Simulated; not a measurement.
SiNH3F2: several calculations on one system

### Relaxation

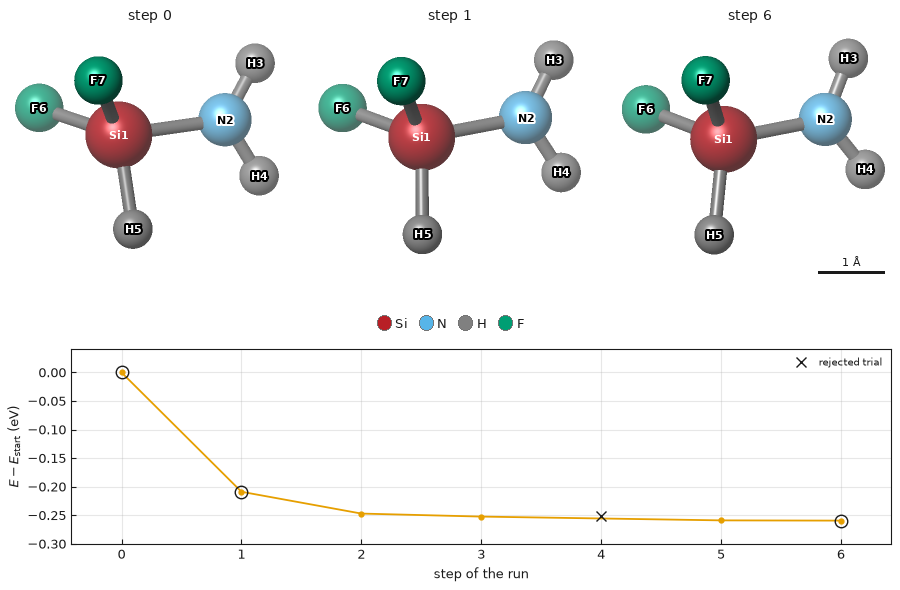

Frames of a relaxation of SiNH$_{3}$F$_{2}$, marked on the history of the run. Style: ball-and-stick. Shown at a tilt.

The run was meant to prepare an end point of a later path (reaction) calculation, from a guessed geometry; whether the relaxed structure still is that end point isn't judged here.

The calculation used an electronic-structure code, RKS LDA/def2-SVP. (no spin polarisation; force threshold 0.03 eV/Å; at most 50 steps)

What happens along the run?

The largest move after the best rigid fit is that of H5, 0.33 Å. Largest moves by element: H 0.33 Å, F 0.12 Å, Si 0.10 Å, N 0.01 Å. Near-neighbour distances that change, for instance: Si1–N2 1.743 → 1.688 Å, Si1–H5 1.455 → 1.488 Å, Si1–F6 1.609 → 1.614 Å. Among the angles between lasting bonds that change: N2–Si1–H5 91.8° → 109.7°, H5–Si1–F6 115.2° → 109.3°, H5–Si1–F7 116.5° → 111.1°. After 5 accepted moves (6 points after the start) the energy has fallen by 0.259 eV. The largest force component goes from 2.2 to 0.022 eV/Å. The line search rejected the trial step at point 4 of the run, counted from 0. From step 0 to 1: H5 moves most (0.19 Å), energy −0.209 eV. From step 1 to 6: H5 moves most (0.14 Å), energy −0.051 eV.

| step | E − E(0), eV | largest force component, eV/Å | note |
| --- | --- | --- | --- |
| 0 | 0.0000 | 2.1709 |  |
| 1 | -0.2088 | 1.0775 |  |
| 2 | -0.2470 | 0.2168 |  |
| 3 | -0.2523 | 0.2082 |  |
| 4 | -0.2517 | 0.3980 | rejected |
| 5 | -0.2589 | 0.0560 |  |
| 6 | -0.2593 | 0.0219 |  |

### Relaxation

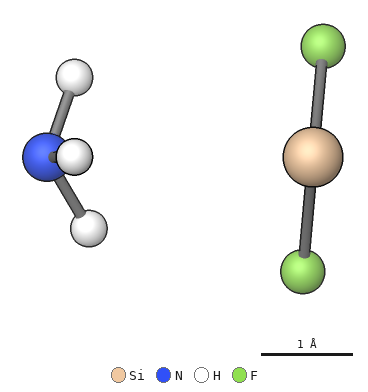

SiNH3F2, before the relaxation. The picture is a ball-and-stick view, seen face on.

The run was meant to prepare an end point of a later path (reaction) calculation, from a guessed geometry; whether the relaxed structure still is that end point isn't judged here.

Level of theory: RKS LDA/def2-SVP.

The input:
```yaml
crystal:
  periodic: [false, false, false]
  atoms:
    - { symbol: Si, position_ang: [-0.061156, 0.046085, -0.794304] }
    - { symbol: "N", position_ang: [1.474443, -0.156764, 1.776079] }
    - { symbol: H, position_ang: [0.674807, -0.806928, 1.782426] }
    - { symbol: H, position_ang: [1.119575, 0.808739, 1.818112] }
    - { symbol: H, position_ang: [1.989003, -0.283643, 0.877129] }
    - { symbol: F, position_ang: [-0.678802, 1.432328, -0.192733] }
    - { symbol: F, position_ang: [-0.966669, -1.039817, 0.03269] }
basis:
  gaussian: { orbitals: def2-SVP }
hamiltonian:
  xc: lda
relax:
  f_tol: 0.03
  max_steps: 50
```

Command:
```bash
dft run input.yaml --threads 1 --pin off --max-ram 2048MiB --backend cpu --events-out ev --progress --plain --runs-dir out
```

Question: What does the optimiser find from here?

Answer: The largest move after the best rigid fit is that of N2, 0.68 Å. By element the largest moves are N 0.68 Å, H 0.35 Å, F 0.28 Å, Si 0.26 Å. Near-neighbour distances that change, for instance: Si1–N2 3.001 → 2.071 Å, Si1–F6 1.632 → 1.664 Å, Si1–F7 1.638 → 1.663 Å, N2–H5 1.044 → 1.031 Å. New bonds form, among them: Si1–N2 (3.00 → 2.07 Å). Bond angles that change, for instance: H3–N2–H5 108.1° → 110.6°. Over 10 geometry steps the energy falls by 84.2 kJ/mol. Largest force component: 0.9 eV/Å at the start, 0.03 eV/Å at the end.

Final geometry:

```xyz
7

Si    0.0812   -0.0018   -0.5851
N     1.1571   -0.0990    1.1817
H     0.6825   -0.8523    1.7093
H     0.9363    0.8099    1.6264
H     2.1761   -0.2549    1.1656
F    -0.5041    1.4318    0.0251
F    -0.9778   -1.0338    0.1764
```

The end point in the same view:

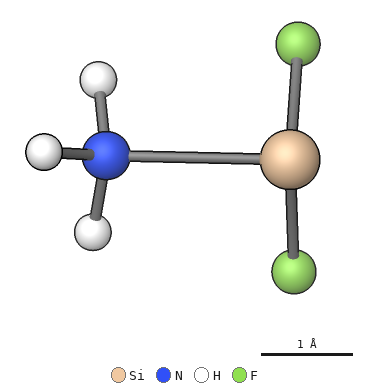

Limits of the set-up: the start holds two separate molecules, 2.4 Å apart at their closest, whose relative position is a soft coordinate and is computed without a dispersion correction.

### Path

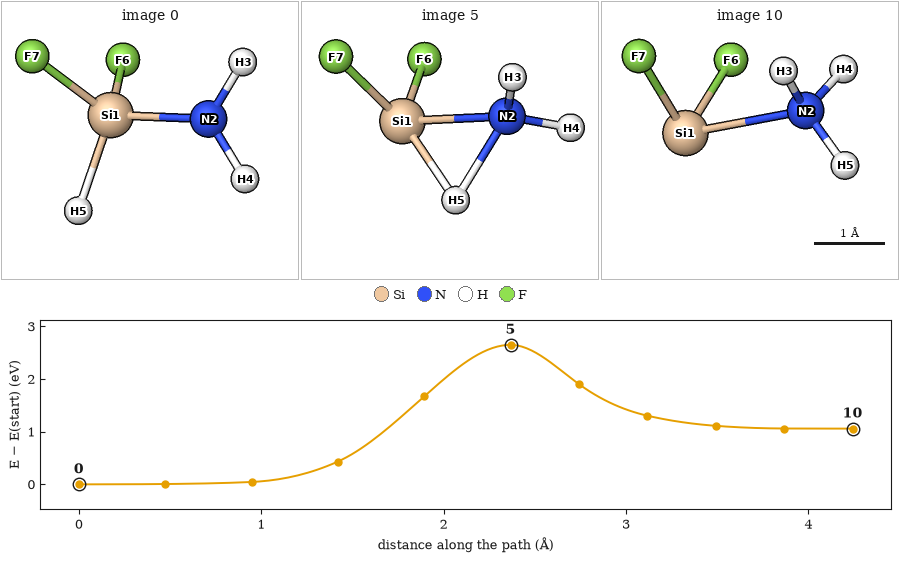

NEB run on SiNH3F2. Images are numbered from 0 (start) to 10 (end). Style: ball-and-stick. Shown at a tilt.

Level of theory: RKS LDA/def2-SVP. Set-up: 9 movable images; climbing image; force threshold 0.05 eV/Å; iteration limit 60; starting path through a guess of the saddle point.

**Describe the mechanism and the energy profile.**

The highest point, image 5, lies 2.65 eV above the start and 1.59 eV above the end; the end is at +1.06 eV relative to the start. A hydrogen atom shifts from one atom to another. Breaking: Si1–H5 (1.49 → 1.63 at the top → 2.74 Å). Forming: N2–H5 (2.60 → 1.44 at the top → 1.03 Å). The band is converged.

Wall-clock times: LDA/def2-SVP relaxation (2 runs, 7 atoms), 9.8 to 15 s each; LDA/def2-SVP vibrational analysis, 33 s; LDA/def2-SVP path search (7 atoms), 2.4 min. They ran on one thread of Arm Neoverse V1. The times give a sense of scale, and aren't a controlled comparison. The hosts were shared, so the times are rough. The program was a development build.
